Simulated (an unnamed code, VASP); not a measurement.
# SiC: VASP beside the unnamed code

Aim: how closely do two programs agree when they are given the same cell, functional and k mesh? The cell is generated by rule, not measured, and may not be a known phase. The cell comes out of the VASP series on this material, whose earlier steps may have relaxed, scaled or displaced it; both programs get it as it stands.

Calculated with the unnamed code; plane waves, with VASP 6.6.1 beside it; single point at PBE and band structure at PBE.

## Step 1: The structure

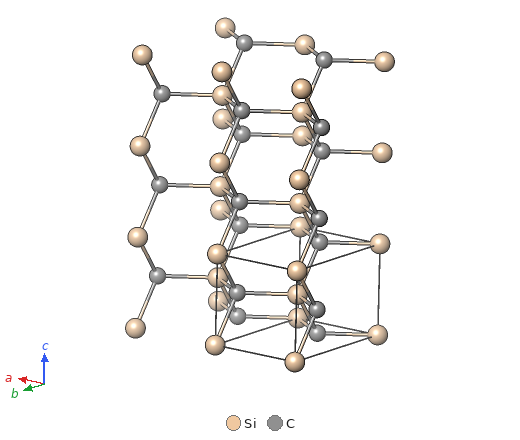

The cell as given, from a free direction (silicon light orange, carbon grey). 2×1×3 cells are drawn. Some periodic images of atoms are drawn too.

## Step 2: VASP: single point, PBE

A single point gives forces, pressure and levels at one fixed geometry, so differences don't come from the geometry; what else differs is listed under the comparison.

Lines of VASP's logs that name or quote its potential files are left out.

File INCAR:

```
SYSTEM = SiC
PREC = Normal
ENCUT = 440
EDIFF = 1E-06
NELM = 120
ISMEAR = 0
SIGMA = 0.03
LREAL = .FALSE.
ALGO = Normal
GGA = PE
NBANDS = 14
LORBIT = 11
LWAVE = .FALSE.
LCHARG = .FALSE.
KPAR = 4
```

File POSCAR:

```
SiC
1.0
    3.2206073520      0.0000000000      0.0000000000
    0.0000000000      4.5546265962      0.0000000000
    0.0000000000      0.0000000000      3.0688506619
Si C
2 2
Direct
    0.0000000000      0.0013993093      0.0000000000
    0.5000000000      0.5013993093      0.5000000000
    0.0000000000      0.7486006907      0.5000000000
    0.5000000000      0.2486006907      0.0000000000
```

File KPOINTS:

```
Automatic mesh
0
Gamma
14 10 14
0 0 0
```

Potentials, in the order of the species: Si and C (PBE family, release 64).

The run is started by

```sh
$ mpirun -np 4 vasp_std
```

Numbers of over 12 decimals in the logs are rounded to 6 here.

What it wrote:

```text
[banner, memory and clock lines left out]
running    4 mpi-ranks, on    1 nodes
 distrk:  each k-point on    1 cores,    4 groups
 distr:  one band on    1 cores,    1 groups

 POSCAR found type information on POSCAR SiC
 POSCAR found :  2 types and       4 ions
 LDA part: xc-table for (Slater+PW92), standard interpolation
 POSCAR, INCAR and KPOINTS ok, starting setup
 FFT: planning ... GRIDC
 FFT: planning ... GRID_SOFT
 FFT: planning ... GRID
 WAVECAR not read
 entering main loop
       N       E                     dE             d eps       ncg     rms          rms(c)
DAV:   1     0.231918121737E+02    0.23192E+02   -0.63895E+03 10792   0.859E+02
DAV:   2    -0.305015561110E+02   -0.53693E+02   -0.48974E+02 15130   0.156E+02
DAV:   3    -0.331653412915E+02   -0.26638E+01   -0.26505E+01 14646   0.330E+01
DAV:   4    -0.331925159098E+02   -0.27175E-01   -0.27167E-01 12372   0.396E+00
DAV:   5    -0.331929214062E+02   -0.40550E-03   -0.40543E-03 14628   0.451E-01    0.113E+01
DAV:   6    -0.299636869081E+02    0.32292E+01   -0.82541E+00 13668   0.170E+01    0.499E+00
DAV:   7    -0.299309683997E+02    0.32719E-01   -0.85469E-01 13956   0.562E+00    0.232E+00
DAV:   8    -0.299161948967E+02    0.14774E-01   -0.44724E-02 12630   0.146E+00    0.526E-01
DAV:   9    -0.299150583629E+02    0.11365E-02   -0.69997E-03 14250   0.575E-01    0.134E-01
DAV:  10    -0.299153276399E+02   -0.26928E-03   -0.95582E-04 13650   0.199E-01    0.597E-02
DAV:  11    -0.299153491161E+02   -0.21476E-04   -0.12397E-04 13740   0.790E-02    0.143E-02
DAV:  12    -0.299153495562E+02   -0.44008E-06   -0.60517E-06 13056   0.180E-02
   1 F= -.29915350E+02 E0= -.29915350E+02  d E =-.304507E-12
```

Parts of OUTCAR (step 2):

```text
ion  position               nearest neighbor table
   1  0.000  0.001  0.000-   3 1.92   3 1.92   4 1.96   4 1.96
   2  0.500  0.501  0.500-   4 1.92   4 1.92   3 1.96   3 1.96
   3  0.000  0.749  0.500-   1 1.92   1 1.92   2 1.96   2 1.96
   4  0.500  0.249  0.000-   2 1.92   2 1.92   1 1.96   1 1.96

  LATTYP: Found a simple orthorhombic cell.
 ALAT       =     3.0688506619
 B/A-ratio  =     1.0494506598
 C/A-ratio  =     1.4841473561

 Subroutine GETGRP returns: Found  4 space group operations
 (whereof  4 operations were pure point group operations)

The static configuration has the point symmetry C_2v.

 Found    384 irreducible k-points:

   k-points           NKPTS =    384   k-points in BZ     NKDIM =    384   number of bands    NBANDS=     14

   dimension x,y,z NGX =    18 NGY =   24 NGZ =   16
   dimension x,y,z NGXF=    36 NGYF=   48 NGZF=   32

   ENCUT  =  440.0 eV  32.34 Ry    5.69 a.u.   5.51  7.79  5.25*2*pi/ulx,y,z

   NELECT =      16.0000    total number of electrons

 k-points in reciprocal lattice and weights: Automatic mesh
   0.00000000  0.00000000  0.00000000       0.001
   0.07142857  0.00000000  0.00000000       0.001
   0.14285714  0.00000000  0.00000000       0.001
   0.21428571  0.00000000  0.00000000       0.001
   0.28571429  0.00000000  0.00000000       0.001
   0.35714286  0.00000000  0.00000000       0.001
   0.42857143  0.00000000  0.00000000       0.001
   0.50000000  0.00000000  0.00000000       0.001
   0.00000000  0.10000000  0.00000000       0.001
[...]
0.42857143  0.50000000  0.50000000       0.001
   0.50000000  0.50000000  0.50000000       0.001

 average (electrostatic) potential at core
       1 -81.5123       2 -81.5123       3 -45.9620       4 -45.9620

 E-fermi :   7.5760

 k-point     1 :       0.0000    0.0000    0.0000
  band No.  band energies     occupation
    ...
      4       3.9617      2.00000
      5       4.7267      2.00000
      6       7.0636      2.00000
      7       7.0662      2.00000
      8       7.4511      2.00000
      9       8.6592      0.00000
     10      11.6272      0.00000
     11      12.1561      0.00000
     12      13.4332      0.00000
     13      14.2868      0.00000
    ...

 k-point     2 :       0.0714    0.0000    0.0000
  band No.  band energies     occupation
    ...
      4       3.6150      2.00000
      5       4.7697      2.00000
      6       6.7159      2.00000
      7       6.9254      2.00000
      8       7.4428      2.00000
      9       9.0211      0.00000
     10      11.8274      0.00000
     11      12.4709      0.00000
     12      13.4403      0.00000
     13      14.3715      0.00000
    ...

 k-point     3 :       0.1429    0.0000    0.0000
  band No.  band energies     occupation
    ...
      4       2.8798      2.00000
      5       4.8968      2.00000
      6       5.8982      2.00000
      7       6.5162      2.00000
      8       7.4116      2.00000
      9       9.7581      0.00000
     10      12.4840      0.00000
     11      13.1471      0.00000
     12      13.4879      0.00000
     13      14.5724      0.00000
    ...

  Total       -5.9046397     -4.8698880     -0.0524978      0.0000000      0.0000000      0.0000000
  in kB     -210.1540041   -173.3258132     -1.8684677      0.0000000      0.0000000      0.0000000
  external PRESSURE =    -128.4494283 kB  Pullay stress =       0.0000000 kB

  energy-cutoff  :      440.00
  volume of cell :       45.02
      direct lattice vectors                 reciprocal lattice vectors
     3.220607352  0.000000000  0.000000000     0.310500440  0.000000000  0.000000000
     0.000000000  4.554626596  0.000000000     0.000000000  0.219556967  0.000000000
     0.000000000  0.000000000  3.068850662     0.000000000  0.000000000  0.325854892

 POSITION                                       TOTAL-FORCE (eV/Angst)
 -----------------------------------------------------------------------------------
      0.00000      0.00637      0.00000        -0.000000      0.000282     -0.000000
      1.61030      2.28369      1.53443        -0.000000      0.000282     -0.000000
      0.00000      3.40960      1.53443         0.000000     -0.000282      0.000000
      1.61030      1.13228      0.00000         0.000000     -0.000282      0.000000
 -----------------------------------------------------------------------------------
    total drift:                                0.000000      0.000079     -0.000001

  FREE ENERGIE OF THE ION-ELECTRON SYSTEM (eV)
  ---------------------------------------------------
  free  energy   TOTEN  =       -29.9153495562 eV

  energy  without entropy=      -29.9153495562  energy(sigma->0) =      -29.91534956

 total charge
# of ion       s       p       d       tot
------------------------------------------
    1        0.703   0.911   0.000   1.614
    2        0.703   0.911   0.000   1.614
    3        0.832   1.632   0.000   2.464
    4        0.832   1.632   0.000   2.464
--------------------------------------------------
tot          3.070   5.086   0.000   8.156

[... 3 further parts left out ...]
```

The run ends at a pressure of -12.84 GPa, with forces up to 2.8e-4 eV/Å.

## Step 3: unnamed code: single point, PBE

The unnamed code runs on its default PAW (the set named soft_2) files.

The same cell, functional, mesh and smearing now go to the unnamed code, which takes its cutoff from its data sets.

File input.yaml:

```yaml
crystal:
  lattice:
    - [3.220607352, 0.0, 0.0]
    - [0.0, 4.5546265962, 0.0]
    - [0.0, 0.0, 3.0688506619]
  atoms:
    - { symbol: Si, position: [0.0, 0.0013993093, 0.0] }
    - { symbol: Si, position: [0.5, 0.5013993093, 0.5] }
    - { symbol: C, position: [0.0, 0.7486006907, 0.5] }
    - { symbol: C, position: [0.5, 0.2486006907, 0.0] }
hamiltonian:
  xc: pbe
  pseudopotentials: { kind: paw }
kpoints:
  mp_grid: { grid: [14, 10, 14] }
scf:
  occupations: { method: gaussian, width: 0.03 }
  n_extra_bands: 5
output:
  forces: true
  stress: true
  eigenvalues: true
  write_density: true
  write_potential: true
  elf: true
  volumetric_format: npy
```

The run is started by

```sh
$ dft run input.yaml --threads 8 --pin off --max-ram 18432MiB --backend cpu --events-out ev --progress --plain --runs-dir out
```

What it wrote:

```text
scf.n_extra_bands = 5 over 8 filled bands (N_el = 16.0): the run solves 13 bands
Engine: dft, aarch64-unknown-linux-gnu
Pseudopotentials: kind: paw
Pseudopotential: Si, paw, valence charge 4, recommended cutoff 420 eV (normal), Si.paw
Pseudopotential: C, paw, valence charge 4, recommended cutoff 420 eV (normal), C.paw
Functional definition: PBE
  parameter kappa = 0.804
  parameter beta = 0.066725
  exchange = pbe_x(kappa = kappa, mu = beta*pi^2/3)
  correlation = pbe_c(beta = beta)
Crystal: 4 atoms, lattice volume = 45.016 Å³
Basis set: ecut = 420 eV, 887 PW (Γ), exchange–correlation on 48×64×48 points (8 copies of the dense FFT grid, shifted against one another)
Bands: 13, of which v1, the nominal top of the filled ones, is band 8 counted from 1 (7 counted from 0)
Symmetry: 8 space group operations
Space group: Imm2 (ITA 44), of the structure as read, at distance tolerance 3.6e-5 Å
k-points: 384 of 1960 (time reversal used)
Non-local potential: Si, projectors of the file, l = 0: 2, l = 1: 2, l = 2: 2
Non-local potential: C, projectors of the file, l = 0: 2, l = 1: 2, l = 2: 1
PAW form: soft (Blöchl's): semilocal exchange-correlation on the pseudo side does not see the compensation charge
PAW one-centre angular grid: Si, 110 points (default); XC on 64 Gauss nodes
PAW one-centre angular grid: C, 110 points (default); XC on 64 Gauss nodes
Initial density: superposition of atomic densities (neutral atoms: chi_scale 0, normalization atom), corrected by the library's trained network
Initial wavefunctions: pseudopotential atomic-orbital guess
Functional: x = pbe(κ = 0.804, μ = 0.219515), c = pbe(β = 0.066725)
SCF iter   1: F=—  HF=-1774.108967 eV  |F-HF|=—  |Δ(HF+E_count)|=         —  Δρ=3.01e-3  dr2=4.84e-3  ethr=1.77e-3  ⟨swp⟩=5.9  Hψ=33219  notcnv=0
preconditioner: auto → none  [insulator: Δε(μ)=1.073 eV  Ē_g=11.865 eV  σ=0.030 eV  W_gap=1.00  n_scr=6 (ndim 8)  ℏωp=22.1 eV  f_vac=0.000  D(μ)=0.00/eV (n_scr^D=0)  ε∞_Penn≈4.5]
SCF iter   2: F=—  HF=-1774.108475 eV  |F-HF|=—  |Δ(HF+E_count)|=   4.92e-4  Δρ=1.16e-3  dr2=4.82e-4  ethr=3.02e-5  ⟨swp⟩=2.7  Hψ=12202  notcnv=0  defer=302
SCF iter   3: F=—  HF=-1774.108411 eV  |F-HF|=—  |Δ(HF+E_count)|=   6.34e-5  Δρ=4.07e-4  dr2=2.56e-5  ethr=3.01e-6  ⟨swp⟩=2.0  Hψ=6994  notcnv=0  defer=302
SCF iter   4: F=—  HF=-1774.108494 eV  |F-HF|=—  |Δ(HF+E_count)|=   8.25e-5  Δρ=4.58e-5  dr2=8.88e-7  ethr=1.60e-7  ⟨swp⟩=2.1  Hψ=7362  notcnv=0  defer=302
iter 5 did not close the SCF: its close was put off for the readings that it lacked (scf_convergence_deferred on its scf_iter line)
SCF iter   5: F=-1774.108494 eV  HF=-1774.108494 eV  |F-HF|=1.01e-8  |Δ(HF+E_count)|=   3.00e-7  Δρ=5.53e-6  dr2=8.29e-9  ethr=5.55e-9  ⟨swp⟩=2.0  Hψ=6994  notcnv=0  defer=302
SCF iter   6: F=-1774.108494 eV  HF=-1774.108494 eV  |F-HF|=1.91e-10  |Δ(HF+E_count)|=   1.35e-8  Δρ=6.65e-7  dr2=1.24e-10  ethr=5.18e-11  ⟨swp⟩=8.5  Hψ=33854  notcnv=0
SCF 1 converged in 6 iterations: F = -1774.108494 eV  dr2 = 1.24e-10
  greatest PAW one-centre occupation: 0.637 electrons in one spin orbital (limit 2), on the C atom at site 3 (counted from 0), in its partial waves of l = 0
SCF converged after 6 iterations
Free energy (F): -1774.108494 eV
Harris-Foulkes:  -1774.108494 eV  (|F-HF|=1.91e-10)
Internal energy: -1774.108494 eV  (E = F + TS)
E sigma→0 (E₀):  -1774.108494 eV
Fermi energy:    9.263386 eV
--- Per-component energies (eV) ---
  E_band       = 44.464753
  E_kinetic    = 262.695242
  E_local      = -219.243638  (includes V_loc(G=0)·N_el)
  E_nonlocal   = 101.826041
  E_hartree    = 65.864101
  E_xc         = -208.078605
  E_vxc        = -214.917050  (∫ρ·V_xc dr)
  E_paw        = -1223.413117  (= ΣΔE_a)
  E_vpaw       = -17.624012  (= ΣTr[D̂ρ^β])
  E_aug_tail   = 0.000026  (compensation charges beyond the density's cutoff)
  E_ewald      = -553.758544
  E_smearing   = -0.000000  (= −TS)
  E_closure    = 0.000000  (closes the sum)
  Σ components = -1774.108494   (vs F -1774.108494, Δ=0.00e0)
--- Forces (eV/Å), atoms counted from 1 ---
  atom   1  Si     0.00000000    -0.00024576     0.00000000
  atom   2  Si     0.00000000    -0.00024576     0.00000000
  atom   3  C     -0.00000000     0.00023848    -0.00000000
  atom   4  C     -0.00000000     0.00023848    -0.00000000
  max |Σ_I F_I| component: 1.46e-5 eV/Å
--- Stress (GPa, compression-positive) ---
      -20.707767       0.000000       0.000000
        0.000000     -17.060428      -0.000000
        0.000000      -0.000000       0.036930
  P = ⅓ Tr σ = -12.5771 GPa (-125.771 kbar)
--- Band table (eV; the first three rows and the last of 384) ---
  k-point 0: bands = [... 4 lower, 5.9873, 8.3269, 8.3308, 8.7100, 9.9235, 12.8909, 13.4080, 14.6986, ... 1 higher]
  k-point 1: bands = [... 4 lower, 5.5620, 8.2163, 8.3305, 8.3650, 10.1434, 13.2997, 13.5060, 14.7471, ... 1 higher]
  k-point 2: bands = [... 4 lower, 5.4297, 7.5134, 7.8954, 8.3214, 10.5637, 13.7275, 14.3967, 14.8890, ... 1 higher]
  k-point 383: bands = [... 4 lower, 3.8771, 3.8771, 4.0931, 4.0931, 13.3423, 13.3423, 16.8057, 16.8057, ... 1 higher]
```

It took 3.8 s on 8 threads of Arm Neoverse V2, shared host; peak memory 0.59 GiB.

The column dr2 measures how far the density is from self-consistency, as an energy; F and HF (Harris–Foulkes) agree once it is small.

The run ends at a pressure of -12.58 GPa, with forces up to 2.5e-4 eV/Å.

## Step 4: Differences

Known differences besides the PAW data sets themselves: the cutoff is 420 eV in the unnamed code and 440 eV in VASP (PREC = Normal); VASP leaves aspherical gradient terms in its spheres out (LASPH is not set), the unnamed code keeps them. Total energies have different zeros and are not compared.

Both answers:

| quantity | unnamed code | VASP | difference |
| --- | --- | --- | --- |
| pressure (GPa) | -12.58 | -12.84 | +0.27 |
| gap on the k mesh (eV) | 1.107 | 1.102 | +0.005 |

The unnamed code's pressure holds a Pulay correction of 0.26 GPa; VASP's holds none.

## Step 5: VASP: band structure, PBE

Levels along a path test the potential and the projectors away from the mesh points.

File INCAR:

```
SYSTEM = SiC
PREC = Normal
ENCUT = 440
EDIFF = 1E-06
NELM = 120
ISMEAR = 0
SIGMA = 0.03
LREAL = Auto
ALGO = Fast
GGA = PE
NBANDS = 54
LORBIT = 11
LWAVE = .FALSE.
LCHARG = .TRUE.
KPAR = 4
IDIPOL = 3
LDIPOL = .TRUE.
DIPOL = 0.5 0.5 0.5
LVHAR = .TRUE.
LVACPOTAV = .TRUE.
NEDOS = 1500
```

File POSCAR:

```
SiC
1.0
    3.2206073520      0.0000000000      0.0000000000
    0.0000000000      4.5546265962      0.0000000000
    0.0000000000      0.0000000000     28.2754026476
Si C
9 9
Direct
    0.0000000000      0.0463011913      0.2926946160
    0.5000000000      0.4983012379      0.3352012032
    0.0000000000      0.0020486320      0.3917249695
    0.5000000000      0.4982932763      0.4456193613
    0.0000000000      0.9997533822      0.5000000000
    0.5000000000      0.4982932763      0.5543806387
    0.0000000000      0.0020486320      0.6082750305
    0.5000000000      0.4983012379      0.6647987968
    0.0000000000      0.0463011913      0.7073053840
    0.0000000000      0.7359388183      0.3359615386
    0.5000000000      0.2261604871      0.2859250480
    0.0000000000      0.7454553681      0.4456390971
    0.5000000000      0.2493852837      0.3914493385
    0.0000000000      0.7454553681      0.5543609029
    0.5000000000      0.2464780286      0.5000000000
    0.0000000000      0.7359388183      0.6640384614
    0.5000000000      0.2493852837      0.6085506615
    0.5000000000      0.2261604871      0.7140749520
```

File KPOINTS:

```
Automatic mesh
0
Gamma
7 5 1
0 0 0
```

File KPOINTS_OPT:

```
Line mode
14
Line-mode
Reciprocal
  0.00000000   0.00000000   0.00000000 GAMMA
  0.50000000   0.00000000   0.00000000 X

  0.50000000   0.00000000   0.00000000 X
  0.50000000   0.50000000   0.00000000 S

  0.50000000   0.50000000   0.00000000 S
  0.00000000   0.50000000   0.00000000 Y

  0.00000000   0.50000000   0.00000000 Y
  0.00000000   0.00000000   0.00000000 GAMMA

  0.00000000   0.00000000   0.00000000 GAMMA
  0.50000000   0.50000000   0.00000000 S
```

The run is started by

```sh
$ mpirun -np 4 vasp_std
```

What it wrote:

```text
[banner, memory and clock lines left out]
running    4 mpi-ranks, on    1 nodes
[...]
LDA part: xc-table for (Slater+PW92), standard interpolation
 POSCAR, INCAR and KPOINTS ok, starting setup
[...]
entering main loop
       N       E                     dE             d eps       ncg     rms          rms(c)
DAV:   1     0.349347067563E+03    0.34935E+03   -0.26558E+04  1296   0.957E+02
DAV:   2    -0.963308062778E+02   -0.44568E+03   -0.42789E+03  1768   0.219E+02
DAV:   3    -0.144462688811E+03   -0.48132E+02   -0.47359E+02  1648   0.690E+01
DAV:   4    -0.146750387386E+03   -0.22877E+01   -0.22801E+01  1824   0.167E+01
[...]
RMM:  22    -0.129897796734E+03   -0.28999E-05   -0.37930E-07  1098   0.188E-03    0.465E-04
RMM:  23    -0.129897801232E+03   -0.44976E-05   -0.37661E-07  1046   0.127E-03    0.180E-04
RMM:  24    -0.129897801710E+03   -0.47818E-06   -0.73619E-08   671   0.862E-04
|                                                                             |
[...]
|     workfunction values.                                                    |
|                                                                             |

   1 F= -.12989780E+03 E0= -.12989780E+03  d E =-.358937E-12
 Start KPOINTS_OPT (optional k-point list driver)
k-point batch [1-12\70]
       N       E                     dE             ncg
DAV:   1     0.814319803773E+03   -0.88989E+04     1296
DAV:   2    -0.389264418677E+04   -0.47070E+04     1722
DAV:   3    -0.438171211635E+04   -0.48907E+03     1560
DAV:   4    -0.440637249236E+04   -0.24660E+02     1864
[...]
DAV:   8    -0.440712822599E+04   -0.92127E-04     1808
DAV:   9    -0.440712822954E+04   -0.35491E-05     1378
DAV:  10    -0.440712822976E+04   -0.21952E-06     1104
[...]
k-point batch [61-70\70]
       N       E                     dE             ncg
DAV:   1     0.830347578947E+03   -0.16667E+05     1080
DAV:   2    -0.304497558695E+04   -0.38753E+04     1452
DAV:   3    -0.342915028945E+04   -0.38417E+03     1336
DAV:   4    -0.344720150909E+04   -0.18051E+02     1536
[...]
DAV:   8    -0.344783294020E+04   -0.74694E-04     1408
DAV:   9    -0.344783294353E+04   -0.33243E-05     1200
DAV:  10    -0.344783294372E+04   -0.19779E-06      976
```

Hardware: 4 MPI ranks of Intel Xeon Platinum 8488C (Sapphire Rapids), shared host.

From OUTCAR (step 5):

```text
  Total      -26.2918277    -15.2512558     -0.6559971      0.0000000      0.0000000      0.0000000
  in kB     -101.5621775    -58.9137723     -2.5340381      0.0000000      0.0000000      0.0000000
  external PRESSURE =     -54.3366626 kB  Pullay stress =       0.0000000 kB

 POSITION                                       TOTAL-FORCE (eV/Angst)
 -----------------------------------------------------------------------------------
      0.00000      0.21088      8.27606         0.000000     -0.010910      0.011719
      1.61030      2.26958      9.47795         0.000000     -0.006264      0.003704
      0.00000      0.00933     11.07618        -0.000000      0.005715      0.006576
      1.61030      2.26954     12.60007        -0.000000      0.006328      0.017093
      0.00000      4.55350     14.13770        -0.000000      0.029010      0.000000
      1.61030      2.26954     15.67534        -0.000000      0.006328     -0.017093
      0.00000      0.00933     17.19922        -0.000000      0.005715     -0.006576
      1.61030      2.26958     18.79745         0.000000     -0.006264     -0.003704
      0.00000      0.21088     19.99934         0.000000     -0.010910     -0.011719
      0.00000      3.35193      9.49945        -0.000000      0.005478      0.023759
      1.61030      1.03008      8.08465        -0.000000     -0.004067     -0.007008
      0.00000      3.39527     12.60062        -0.000000      0.001068     -0.010536
      1.61030      1.13586     11.06839         0.000000     -0.018578      0.009062
      0.00000      3.39527     15.67478        -0.000000      0.001068      0.010536
[...]
-----------------------------------------------------------------------------------
    total drift:                                0.000000     -0.042557     -0.000003

  FREE ENERGIE OF THE ION-ELECTRON SYSTEM (eV)
  ---------------------------------------------------
  free  energy   TOTEN  =      -129.8978017097 eV

  energy  without entropy=     -129.8978017097  energy(sigma->0) =     -129.89780171

[... 3 further parts left out ...]
[key lines of the parts left out:]
E-fermi :   1.2703
```

(Continued in part 2 of 2.)

[Lines on the potential files, build, host, timing and source positions are cut from VASP's logs without a mark.]

[Logs are printed without paths, hosts, clocks, repeated set-up lines and the standing remarks that a program may print on its own settings, such as how far it seeks lower states.]

[Hosts, paths, dates, database ids (printed as entryN), source tags and the programs' standing remarks are cut or masked in the printed files.]
